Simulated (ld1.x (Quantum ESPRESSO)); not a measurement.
**Pseudopotential generation for Ni**

Nickel (Ni, Z = 28), core [Ne] 3s2, reference valence 3p6 3d8 4s1 4p0 (an ion of charge +1), valence charge 16. Level asked for: TM potential, PBE, fully relativistic, made with ld1.x (Quantum ESPRESSO) 7.5.

## Input
```
 &input
   title='Ni', zed=28., rel=2, dft='PBE', iswitch=3,
   config='[Ar] 3d8 4s1 4p0', rel_dist='average',
   nld=5, rlderiv=2.30, eminld=-8.0, emaxld=5.0, deld=0.04
 /
 &inputp
   pseudotype=2, tm=.true., lloc=0,
   nlcc=.true., rcore=0.72,
   file_pseudopw='Ni.UPF', file_wfcaegen='ae.wfc', file_wfcncgen='nc.wfc', file_beta='beta', file_chi='chi'
 /
3
3P  2  1   6.00   0.00  0.95  0.95  0.0
3D  3  2   8.00   0.00  0.85  0.85  0.0
4S  1  0   1.00   0.00  2.10  2.10  0.0
 &test
   configts(1)='3p6 3d8 4s1 4p0'
 /
```

Hardware: 1 CPU thread, shared host.

Run as:
```bash
ld1.x < Ni.in > Ni.out
```

## Output
```
     Program LD1 v.7.5
     --------------------------- All-electron run ----------------------------

     Ni
     dirac relativistic calculation

     atomic number is 28.00
     dft =PBE   lsd =0 sic =0 latt =0  beta=0.20 tr2=1.0E-14
     Exchange-correlation= PBE
                           (   1   4   3   4   0   0   0)
     mesh =1195 r(mesh) =  98.77016 a.u. xmin = -7.00 dx = 0.01250
     1 Ry =  13.60569312 eV, c = 137.03599908

     n l j   nl                  e(Ry)          e(Ha)          e(eV)
     Spin orbit split results
     1 0 0.5 1S 1( 2.00)      -604.1133      -302.0567     -8219.3807
     2 0 0.5 2S 1( 2.00)       -72.7986       -36.3993      -990.4750
     2 1 0.5 2P 1( 2.00)       -63.5827       -31.7913      -865.0861
     2 1 1.5 2P 1( 4.00)       -62.2975       -31.1488      -847.6013
     3 0 0.5 3S 1( 2.00)        -8.8300        -4.4150      -120.1381
     3 1 0.5 3P 1( 2.00)        -6.0248        -3.0124       -81.9720
     3 1 1.5 3P 1( 4.00)        -5.8628        -2.9314       -79.7678
     3 2 1.5 3D 1( 3.20)        -1.3280        -0.6640       -18.0685
     3 2 2.5 3D 1( 4.80)        -1.3102        -0.6551       -17.8268
     4 0 0.5 4S 1( 1.00)        -0.9689        -0.4845       -13.1826
     4 1 0.5 4P 1( 0.00)        -0.5623        -0.2811        -7.6501
     4 1 1.5 4P 1( 0.00)        -0.5548        -0.2774        -7.5491
     Averaged results
     1 0     1S 1( 2.00)      -604.1133      -302.0567     -8219.3807
     2 0     2S 1( 2.00)       -72.7986       -36.3993      -990.4750
     2 1     2P 1( 6.00)       -62.7259       -31.3630      -853.4296
     3 0     3S 1( 2.00)        -8.8300        -4.4150      -120.1381
     3 1     3P 1( 6.00)        -5.9168        -2.9584       -80.5025
     3 2     3D 1( 8.00)        -1.3174        -0.6587       -17.9235
     4 0     4S 1( 1.00)        -0.9689        -0.4845       -13.1826
     4 1     4P 1( 0.00)        -0.5573        -0.2787        -7.5828

     final scf error:  3.6E-15 reached in  28 iterations

     Etot =   -3040.476110 Ry,   -1520.238055 Ha,  -41367.784902 eV

     Ekin =    3089.674047 Ry,    1544.837023 Ha,   42037.156931 eV
     Encl =   -7287.289359 Ry,   -3643.644679 Ha,  -99148.622716 eV
     Eh   =    1283.299001 Ry,     641.649500 Ha,   17460.172388 eV
     Exc  =    -126.159799 Ry,     -63.079899 Ha,   -1716.491505 eV

     normalization and overlap integrals

     s(1S/1S) =  1.000000  <r> =   0.0541  <r2> =    0.0039  r(max) =   0.0353
     s(2S/2S) =  1.000000  <r> =   0.2447  <r2> =    0.0707  r(max) =   0.2055
     s(2P/2P) =  1.000000  <r> =   0.2131  <r2> =    0.0558  r(max) =   0.1641
     s(2P/2P) =  1.000000  <r> =   0.2163  <r2> =    0.0574  r(max) =   0.1662
     s(3S/3S) =  1.000000  <r> =   0.7403  <r2> =    0.6333  r(max) =   0.6410
     s(3P/3P) =  1.000000  <r> =   0.7721  <r2> =    0.7043  r(max) =   0.6410
     s(3P/3P) =  1.000000  <r> =   0.7822  <r2> =    0.7228  r(max) =   0.6491
     s(3D/3D) =  1.000000  <r> =   0.9871  <r2> =    1.2967  r(max) =   0.6252
     s(3D/3D) =  1.000000  <r> =   0.9938  <r2> =    1.3153  r(max) =   0.6331
     s(4S/4S) =  1.000000  <r> =   2.5429  <r2> =    7.4306  r(max) =   2.1282
     s(4P/4P) =  1.000000  <r> =   3.2625  <r2> =   12.3447  r(max) =   2.6652
     s(4P/4P) =  1.000000  <r> =   3.2976  <r2> =   12.6039  r(max) =   2.6988

     ------------------------ End of All-electron run ------------------------

     --------------------- Generating NC pseudopotential ---------------------

      Generating local pot.: lloc=0, matching radius rcloc =   2.1000

      Computing core charge for nlcc:

       r > 0.73 : true rho core
       r < 0.73 : rho core = a sin(br)/r    a=   6.19  b=   3.23

      Integrated core pseudo-charge :   2.36

     Fully relativistic calculation: |psi|^2

     Wfc 3P LC norm =  0.99962484 SC norm =  0.00037514 missing  0.00000002

     Wfc 3P LC norm =  0.99963251 SC norm =  0.00036744 missing  0.00000005

     Wfc 3D LC norm =  0.99975766 SC norm =  0.00024231 missing  0.00000003

     Wfc 3D LC norm =  0.99975993 SC norm =  0.00023884 missing  0.00000123

      Wfc   3P  rcut= 0.944  Using Troullier-Martins method

      Wfc   3P  rcut= 0.944  Using Troullier-Martins method

      Wfc   3D  rcut= 0.855  Using Troullier-Martins method

      Wfc   3D  rcut= 0.855  Using Troullier-Martins method

     ------------------- End of pseudopotential generation -------------------

     --------------------------- All-electron run ----------------------------

     Ni
     dirac relativistic calculation

     atomic number is 28.00
     dft =PBE   lsd =0 sic =0 latt =0  beta=0.20 tr2=1.0E-14
     Exchange-correlation= PBE
                           (   1   4   3   4   0   0   0)
     mesh =1195 r(mesh) =  98.77016 a.u. xmin = -7.00 dx = 0.01250
     1 Ry =  13.60569312 eV, c = 137.03599908

     n l j   nl                  e(Ry)          e(Ha)          e(eV)
     Spin orbit split results
     1 0 0.5 1S 1( 2.00)      -604.1133      -302.0567     -8219.3807
     2 0 0.5 2S 1( 2.00)       -72.7986       -36.3993      -990.4750
     2 1 0.5 2P 1( 2.00)       -63.5827       -31.7913      -865.0861
     2 1 1.5 2P 1( 4.00)       -62.2975       -31.1488      -847.6013
     3 0 0.5 3S 1( 2.00)        -8.8300        -4.4150      -120.1381
     3 1 0.5 3P 1( 2.00)        -6.0248        -3.0124       -81.9720
     3 1 1.5 3P 1( 4.00)        -5.8628        -2.9314       -79.7678
     3 2 1.5 3D 1( 3.20)        -1.3280        -0.6640       -18.0685
     3 2 2.5 3D 1( 4.80)        -1.3102        -0.6551       -17.8268
     4 0 0.5 4S 1( 1.00)        -0.9689        -0.4845       -13.1826
     4 1 0.5 4P 1( 0.00)        -0.5623        -0.2811        -7.6501
     4 1 1.5 4P 1( 0.00)        -0.5548        -0.2774        -7.5491
     Averaged results
     1 0     1S 1( 2.00)      -604.1133      -302.0567     -8219.3807
     2 0     2S 1( 2.00)       -72.7986       -36.3993      -990.4750
     2 1     2P 1( 6.00)       -62.7259       -31.3630      -853.4296
     3 0     3S 1( 2.00)        -8.8300        -4.4150      -120.1381
     3 1     3P 1( 6.00)        -5.9168        -2.9584       -80.5025
     3 2     3D 1( 8.00)        -1.3174        -0.6587       -17.9235
     4 0     4S 1( 1.00)        -0.9689        -0.4845       -13.1826
     4 1     4P 1( 0.00)        -0.5573        -0.2787        -7.5828

     final scf error:  3.6E-15 reached in  28 iterations

     Etot =   -3040.476110 Ry,   -1520.238055 Ha,  -41367.784902 eV

     Ekin =    3089.674047 Ry,    1544.837023 Ha,   42037.156931 eV
     Encl =   -7287.289359 Ry,   -3643.644679 Ha,  -99148.622716 eV
     Eh   =    1283.299001 Ry,     641.649500 Ha,   17460.172388 eV
     Exc  =    -126.159799 Ry,     -63.079899 Ha,   -1716.491505 eV

     normalization and overlap integrals

     s(1S/1S) =  1.000000  <r> =   0.0541  <r2> =    0.0039  r(max) =   0.0353
     s(2S/2S) =  1.000000  <r> =   0.2447  <r2> =    0.0707  r(max) =   0.2055
     s(2P/2P) =  1.000000  <r> =   0.2131  <r2> =    0.0558  r(max) =   0.1641
     s(2P/2P) =  1.000000  <r> =   0.2163  <r2> =    0.0574  r(max) =   0.1662
     s(3S/3S) =  1.000000  <r> =   0.7403  <r2> =    0.6333  r(max) =   0.6410
     s(3P/3P) =  1.000000  <r> =   0.7721  <r2> =    0.7043  r(max) =   0.6410
     s(3P/3P) =  1.000000  <r> =   0.7822  <r2> =    0.7228  r(max) =   0.6491
     s(3D/3D) =  1.000000  <r> =   0.9871  <r2> =    1.2967  r(max) =   0.6252
     s(3D/3D) =  1.000000  <r> =   0.9938  <r2> =    1.3153  r(max) =   0.6331
     s(4S/4S) =  1.000000  <r> =   2.5429  <r2> =    7.4306  r(max) =   2.1282
     s(4P/4P) =  1.000000  <r> =   3.2625  <r2> =   12.3447  r(max) =   2.6652
     s(4P/4P) =  1.000000  <r> =   3.2976  <r2> =   12.6039  r(max) =   2.6988

     ------------------------ End of All-electron run ------------------------

     Computing logarithmic derivative in   2.30842

 %%%%%%%%%%%%%%%%%%%%%%%%%%%%%%%%%%%%%%%%%%%%%%%%%%%%%%%%%%%%%%%%%%%%%%%%%%%%%%
     Error in routine run_pseudo (1):
     Errors in PS-KS equation
 %%%%%%%%%%%%%%%%%%%%%%%%%%%%%%%%%%%%%%%%%%%%%%%%%%%%%%%%%%%%%%%%%%%%%%%%%%%%%%

     stopping ...
```

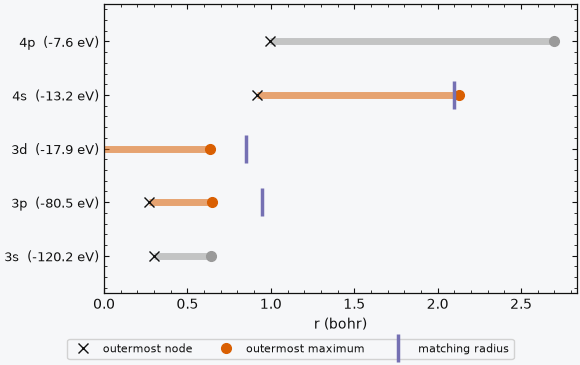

Figure 1. Outer shells of the all-electron reference atom: each bar runs from the outermost node (or the nucleus) to the outermost maximum of u(r); the tick is the radius chosen for the pseudo-wave. Shells without a tick have no pseudo-wave of their own. Levels, nodes and maxima are from ld1.x, scalar-relativistic.

- Radii against the shells: 3p: 0.95 bohr, outside the maximum; 3d: 0.85 bohr, outside the maximum; 4s: 2.10 bohr, between node and maximum.

## What the run reported

- outcome: ended with an error

## What went wrong

The generator stopped with the message “run_pseudo: Errors in PS-KS equation”. In words: the pseudo-atom solver did not find the valence states with the expected number of nodes, which is the usual sign of a ghost state.

Run time: the run behind this lasted 0.45 s of wall time on one thread (processor not recorded).
